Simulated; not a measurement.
# CH$_{7}$BN$_{2}$Zn: geometry relaxation (part 1 of 2)

System: CH$_{7}$BN$_{2}$Zn, SMILES NB(N)[CH2][ZnH].
Method: RKS r2SCANh-D4/def2-SVP.

It belongs to a series of runs on one base structure; here: end point B relaxed. Figures and captions count atoms from 1; the log counts them from 0 in places.

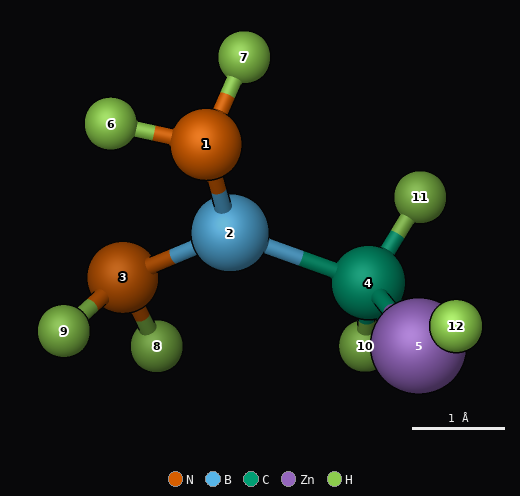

**Figure 1.** The structure as given in the input (ball-and-stick view, seen at a tilt; atoms are numbered from 1 in the order of the input). Sticks mark near contacts.

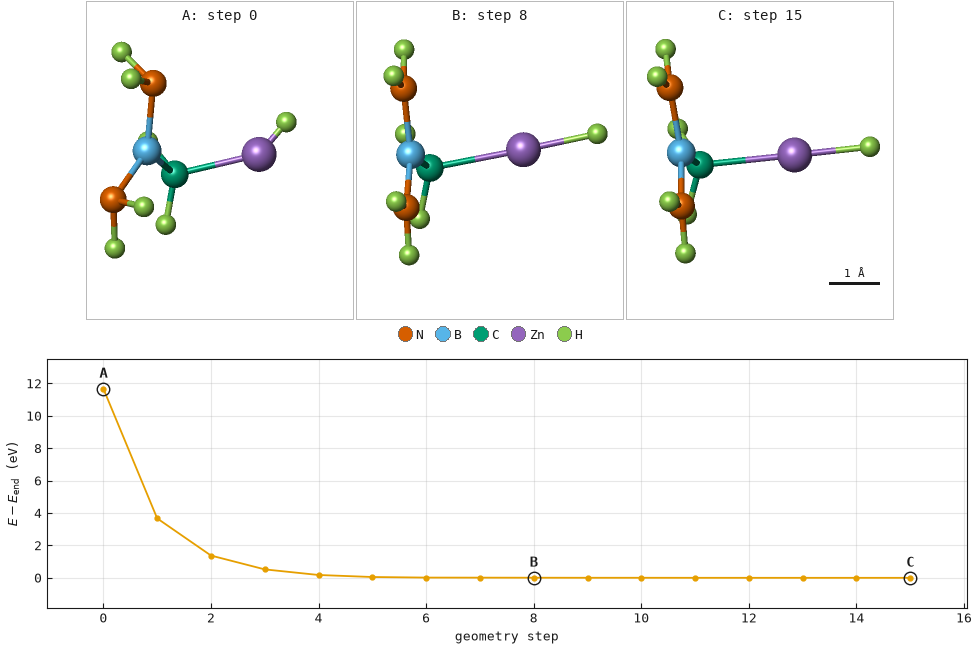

**Figure 2.** Frames of the relaxation (ball-and-stick view, seen at a tilt) above the curves, on which the letters mark them (the first geometry is step 0 here and step 1 in the log).

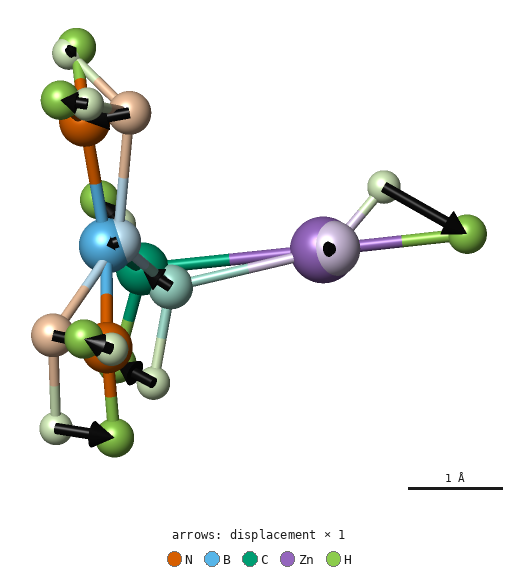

**Figure 3.** Start (faint) and end (solid) with the displacements as black arrows, at true length (ball-and-stick view, seen at a tilt). The two geometries are laid on each other by the best rigid fit. H12 moves most after the best rigid fit: 1.02 Å. By element the largest moves are H 1.02 Å, N 0.59 Å, C 0.36 Å, Zn 0.13 Å, B 0.12 Å. Among the contacts that change: Zn5–H12 0.877 → 1.541 Å, C4–Zn5 1.764 → 1.935 Å, N3–H8 1.110 → 1.008 Å, N3–H9 1.099 → 1.009 Å. Among the angles that change: C4–Zn5–H12 141.3° → 178.7°, B2–N3–H9 108.2° → 123.9°, B2–N1–H6 110.2° → 123.8°. The energy falls by 11.675 eV in 15 geometry steps. The largest force component goes from 42 to 0.015 eV/Å. (Atoms are counted from 1 in the order of the input.)

The input and output of the run follow.

### Input file
```yaml
crystal:
  periodic: [false, false, false]
  atoms:
    - { symbol: "N", position_ang: [-1.6547, -0.1057, 0.2344] }
    - { symbol: B, position_ang: [-0.2534, -0.5214, 0.1842] }
    - { symbol: "N", position_ang: [0.2152, -1.511, 1.2163] }
    - { symbol: C, position_ang: [0.8004, 0.0375, -0.9572] }
    - { symbol: Zn, position_ang: [0.7557, 1.7871, -0.7391] }
    - { symbol: H, position_ang: [-2.15932, -0.60242, 1.03942] }
    - { symbol: H, position_ang: [-2.16681, -0.51719, -0.6296] }
    - { symbol: H, position_ang: [1.3018, -1.6777, 1.0598] }
    - { symbol: H, position_ang: [0.1752, -1.0254, 2.2019] }
    - { symbol: H, position_ang: [1.7533, -0.3782, -0.8064] }
    - { symbol: H, position_ang: [0.3232, -0.2625, -1.9288] }
    - { symbol: H, position_ang: [0.321, 2.4994, -1.0079] }
basis:
  gaussian: { orbitals: def2-SVP }
hamiltonian:
  xc: r2scanh
  dispersion: d4
relax:
  f_tol: 0.015
  max_steps: 40
```

Command:
```bash
dft run input.yaml --threads 2 --pin off --max-ram 3072MiB --backend cpu --events-out ev --progress --plain --runs-dir out
```

### What the program printed
```
The last accepted step is kept in [file] (removed where the run ends without a failure and the disk answers)
Engine: dft, x86_64-unknown-linux-gnu
Functional definition: r2SCANh
  parameter a = 0.1
  parameter k0 = 0.174
  parameter k1 = 0.065
  parameter a1 = 4.9479
  exchange = (1 - a)*r2scan_x(k0 = k0, k1 = k1, a1 = a1) + a*exact_x
  correlation = r2scan_c
1345 factors; integrals over basis functions are off by at most 4.9e-4 eV
mean field evaluation 1: about -53188.8908 eV, gradient 8.5e1 eV
mean field evaluation 2: about -53170.5916 eV, gradient 1.2e2 eV
mean field evaluation 4: about -53203.3639 eV, gradient 6.5e0 eV
mean field evaluation 8: about -53203.4866 eV, gradient 3.7e-1 eV
mean field evaluation 16: about -53203.4869 eV, gradient 5.6e-5 eV
mean field -53203.48687875 eV, -1955.1920801754 hartree, gradient 5.6e-5 eV, S^2 0.000000; 0 other end points of the search recorded, 0 dependent functions left out
the calculation of the forces begins
reference -53203.48689345 eV, -1955.1920807156 hartree; 31, 31 occupied and 91, 91 virtual orbitals, 1345 factors
relax step   1: F+E_penalty+E_count = -53203.55516883 eV  Δ(F+E_penalty+E_count) = +0.000e0 eV  max|allowed force component| = 4.201e1 eV/Å  Δτ_max = 0.0000 Å  (28 SCF iters, accepted)
these checks for a lower state are left out or cut short: starts, cluster_reference, orbital_swaps, neighbouring_geometries, increment
1345 factors; integrals over basis functions are off by at most 3.9e-4 eV
mean field -53211.49350111 eV, -1955.4863181200 hartree, gradient 2.1e-5 eV, S^2 0.000000; 0 other end points of the search recorded, 0 dependent functions left out
[... from here on the field's lines of each further geometry are left out, up to the last ...]
relax step   2: F+E_penalty+E_count = -53211.56004740 eV  Δ(F+E_penalty+E_count) = -8.005e0 eV  max|allowed force component| = 1.324e1 eV/Å  Δτ_max = 0.1975 Å  (34 SCF iters, accepted)
relax step   3: F+E_penalty+E_count = -53213.85438419 eV  Δ(F+E_penalty+E_count) = -2.294e0 eV  max|allowed force component| = 5.473e0 eV/Å  Δτ_max = 0.1947 Å  (29 SCF iters, accepted)
relax step   4: F+E_penalty+E_count = -53214.70880542 eV  Δ(F+E_penalty+E_count) = -8.544e-1 eV  max|allowed force component| = 1.512e0 eV/Å  Δτ_max = 0.1945 Å  (29 SCF iters, accepted)
relax step   5: F+E_penalty+E_count = -53215.05430607 eV  Δ(F+E_penalty+E_count) = -3.455e-1 eV  max|allowed force component| = 1.018e0 eV/Å  Δτ_max = 0.1964 Å  (28 SCF iters, accepted)
relax step   6: F+E_penalty+E_count = -53215.17939236 eV  Δ(F+E_penalty+E_count) = -1.251e-1 eV  max|allowed force component| = 9.872e-1 eV/Å  Δτ_max = 0.2000 Å  (29 SCF iters, accepted)
relax step   7: F+E_penalty+E_count = -53215.21501376 eV  Δ(F+E_penalty+E_count) = -3.562e-2 eV  max|allowed force component| = 3.036e-1 eV/Å  Δτ_max = 0.0686 Å  (29 SCF iters, accepted)
relax step   8: F+E_penalty+E_count = -53215.21887597 eV  Δ(F+E_penalty+E_count) = -3.862e-3 eV  max|allowed force component| = 1.586e-1 eV/Å  Δτ_max = 0.0786 Å  (29 SCF iters, accepted)
relax step   9: F+E_penalty+E_count = -53215.22309588 eV  Δ(F+E_penalty+E_count) = -4.220e-3 eV  max|allowed force component| = 1.582e-1 eV/Å  Δτ_max = 0.1628 Å  (28 SCF iters, accepted)
relax step  10: F+E_penalty+E_count = -53215.22642007 eV  Δ(F+E_penalty+E_count) = -3.324e-3 eV  max|allowed force component| = 1.062e-1 eV/Å  Δτ_max = 0.0434 Å  (29 SCF iters, accepted)
relax step  11: F+E_penalty+E_count = -53215.22688258 eV  Δ(F+E_penalty+E_count) = -4.625e-4 eV  max|allowed force component| = 8.698e-2 eV/Å  Δτ_max = 0.0368 Å  (30 SCF iters, accepted)
relax step  12: F+E_penalty+E_count = -53215.22892267 eV  Δ(F+E_penalty+E_count) = -2.040e-3 eV  max|allowed force component| = 8.499e-2 eV/Å  Δτ_max = 0.1549 Å  (28 SCF iters, accepted)
relax step  13: F+E_penalty+E_count = -53215.22952373 eV  Δ(F+E_penalty+E_count) = -6.011e-4 eV  max|allowed force component| = 5.702e-2 eV/Å  Δτ_max = 0.0290 Å  (30 SCF iters, accepted)
relax step  14: F+E_penalty+E_count = -53215.22982023 eV  Δ(F+E_penalty+E_count) = -2.965e-4 eV  max|allowed force component| = 3.688e-2 eV/Å  Δτ_max = 0.0217 Å  (30 SCF iters, accepted)
relax step  15: F+E_penalty+E_count = -53215.22991814 eV  Δ(F+E_penalty+E_count) = -9.792e-5 eV  max|allowed force component| = 5.351e-2 eV/Å  Δτ_max = 0.0107 Å  (25 SCF iters, accepted)
the calculation of the forces begins
reference -53215.16600310 eV, -1955.6212800791 hartree; 31, 31 occupied and 91, 91 virtual orbitals, 1345 factors
relax step  16: F+E_penalty+E_count = -53215.23003841 eV  Δ(F+E_penalty+E_count) = -1.203e-4 eV  max|allowed force component| = 1.455e-2 eV/Å  Δτ_max = 0.0187 Å  (30 SCF iters, accepted)
1345 factors; integrals over basis functions are off by at most 1.4e-3 eV
mean field evaluation 128: about -53214.7489 eV, gradient 1.1e1 eV
mean field -53215.16598941 eV, -1955.6212795757 hartree, gradient 1.3e-5 eV, S^2 0.000000; 1 other end points of the search recorded, 0 dependent functions left out
the calculation of the forces begins
reference -53215.16600310 eV, -1955.6212800791 hartree; 31, 31 occupied and 91, 91 virtual orbitals, 1345 factors
Total energy: -53215.23005211 eV, -1955.6236338366 hartree
Atom 0 at    -1.658983    -0.612308     0.151740 Å, force     0.014552    -0.000532    -0.001886 eV/Å
Atom 1 at    -0.233712    -0.647037     0.175729 Å, force    -0.006661    -0.000372     0.005842 eV/Å
Atom 2 at     0.443007    -0.972564     1.387502 Å, force    -0.003624     0.001665    -0.007710 eV/Å
Atom 3 at     0.585614    -0.199139    -1.087646 Å, force     0.000879    -0.004867    -0.004257 eV/Å
Atom 4 at     0.753895     1.713478    -0.845543 Å, force    -0.000066     0.004820     0.001072 eV/Å
Atom 5 at    -2.241177    -0.898032     0.925287 Å, force    -0.002697    -0.000059     0.002866 eV/Å
Atom 6 at    -2.176105    -0.465040    -0.701188 Å, force     0.000374    -0.000548     0.000891 eV/Å
Atom 7 at     1.444271    -1.083781     1.427354 Å, force     0.000604     0.000170     0.000956 eV/Å
Atom 8 at    -0.024453    -1.274176     2.229865 Å, force    -0.001775     0.000415     0.000124 eV/Å
Atom 9 at     1.585726    -0.660415    -1.138252 Å, force    -0.002809     0.000524    -0.000262 eV/Å
Atom 10 at     0.064632    -0.412207    -2.035727 Å, force     0.001529     0.001373     0.002222 eV/Å
Atom 11 at     0.868855     3.233711    -0.622100 Å, force    -0.000307    -0.002589     0.000144 eV/Å
Dipole moment:    -0.127835    -0.229100     0.153251 e Å
```

### Trajectory as extended XYZ (Å, eV, eV/Å), 16 frames, from step=1 to step=16
```
12
Properties=species:S:1:pos:R:3:forces:R:3 step=1 energy=-53203.55517
N    -1.6547   -0.1057    0.2344   -1.5719  -2.2308  -0.4311
B    -0.2534   -0.5214    0.1842    1.2151  -0.7841  -0.0869
N     0.2152   -1.5110    1.2163    2.8823   2.2819   1.1423
C     0.8004    0.0375   -0.9572   -2.5619  -4.6626   0.9550
Zn    0.7557    1.7871   -0.7391   22.5333 -37.0279  13.8706
H    -2.1593   -0.6024    1.0394    0.9717   0.9170  -1.3840
H    -2.1668   -0.5172   -0.6296    1.1061   1.3982   1.6236
H     1.3018   -1.6777    1.0598   -2.9273   0.4157   0.5625
H     0.1752   -1.0254    2.2019   -0.1675  -1.4985  -2.1447
H     1.7533   -0.3782   -0.8064    1.6159  -1.3743  -0.0928
H     0.3232   -0.2625   -1.9288    0.6330   0.5577   0.2174
H     0.3210    2.4994   -1.0079  -23.7288  42.0077 -14.2318
12
Properties=species:S:1:pos:R:3:forces:R:3 step=2 energy=-53211.56005
N    -1.6512   -0.1329    0.2318   -0.5496  -1.3537  -0.2282
B    -0.2474   -0.5485    0.1862    0.8127  -0.7483  -0.0138
N     0.2446   -1.4833    1.2283    1.5096   1.6312   0.5789
C     0.7805   -0.0425   -0.9401   -1.3830  -3.1252   0.7760
Zn    0.7805    1.7415   -0.7177    5.0660  -9.6961   3.0838
H    -2.1489   -0.5958    1.0233    0.5056   0.4617  -0.7246
H    -2.1549   -0.4922   -0.6162    0.5907   0.9338   0.8053
H     1.2750   -1.6691    1.0736   -1.5513   0.2764   0.4182
H     0.1708   -1.0449    2.1859   -0.1505  -0.9996  -1.0647
H     1.7715   -0.4331   -0.8139    0.7474  -1.0051  -0.1859
H     0.3345   -0.2603   -1.9356    0.4567   0.3860   0.0072
H     0.2565    2.6835   -1.0383   -6.0543  13.2389  -3.4520
12
Properties=species:S:1:pos:R:3:forces:R:3 step=3 energy=-53213.85438
N    -1.6320   -0.1727    0.2323    0.2500  -0.5898  -0.1173
B    -0.2360   -0.6012    0.1816    0.1533  -0.4619   0.3185
N     0.2829   -1.4466    1.2529    0.0318   0.9705  -0.1456
C     0.7455   -0.1275   -0.9359   -0.0360  -1.5266   0.1637
Zn    0.7350    1.7154   -0.7382    0.8567  -3.5541   0.5851
H    -2.1373   -0.6032    1.0048    0.0191   0.0466  -0.0454
H    -2.1399   -0.4426   -0.6127    0.1020   0.5330   0.0516
H     1.2666   -1.6432    1.1165    0.1344  -0.0176   0.2237
H     0.1502   -1.0757    2.1922   -0.2250  -0.4393   0.0609
H     1.7694   -0.5017   -0.8350    0.0394  -0.5341  -0.2264
H     0.3509   -0.2565   -1.9611    0.2109   0.1007  -0.0602
H     0.2564    2.8781   -1.0303   -1.5367   5.4727  -0.8087
12
Properties=species:S:1:pos:R:3:forces:R:3 step=4 energy=-53214.70881
N    -1.6171   -0.2082    0.2322    0.2406  -0.2772  -0.0978
B    -0.2266   -0.6311    0.1865   -0.1717  -0.3993   0.1868
N     0.3099   -1.4088    1.2694    0.0324   0.5112   0.0635
C     0.7317   -0.2030   -0.9440    0.3219  -0.3798  -0.2909
Zn    0.6495    1.6807   -0.7824   -0.2333  -0.5026  -0.0476
H    -2.1406   -0.6125    1.0008   -0.0784  -0.0209   0.0259
H    -2.1335   -0.4005   -0.6226    0.0370   0.3893  -0.0094
H     1.2859   -1.6296    1.1503    0.2698  -0.0018   0.2482
H     0.1215   -1.1070    2.2172   -0.1965  -0.3394   0.1657
H     1.7735   -0.5496   -0.8597   -0.1623  -0.3029  -0.1705
H     0.3642   -0.2744   -1.9819    0.0515  -0.1889  -0.0924
H     0.2932    3.0665   -0.9988   -0.1110   1.5124   0.0187
```

The r2SCANh-D4/def2-SVP relaxation behind this (12 atoms in its input) took 74 s of wall time on 2 threads of AMD EPYC 7R13 (Zen 3), with a peak memory of 0.36 GiB. The host was shared, so the time is rough. The program was a development build.
